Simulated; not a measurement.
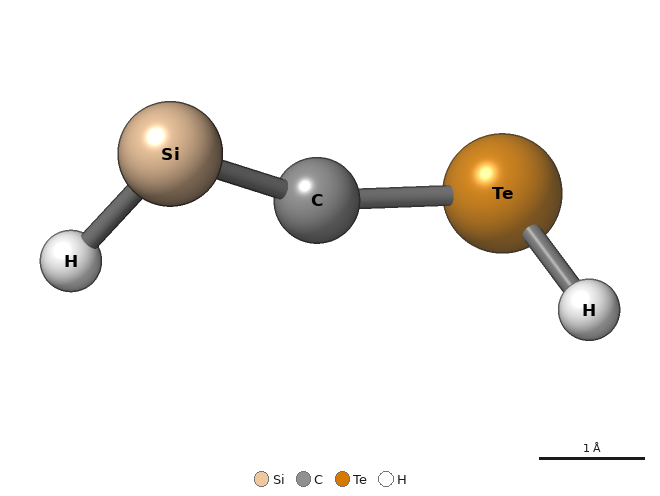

Source: calculation with the program.

Ball-and-stick drawing of a structure.

Give the formula.

CH₂SiTe, 5 atoms: 1 carbon, 2 hydrogen, 1 silicon and 1 tellurium.

How many bonds of each kind are drawn?

1 C–Si, 1 C–Te, 1 Si–H, 1 Te–H. Sticks follow a distance rule.

Run time: the run behind this (5 atoms in its input) took 9.5 s of wall time on 2 threads of Arm Neoverse V2. The host was shared with other jobs. The program was a development build.
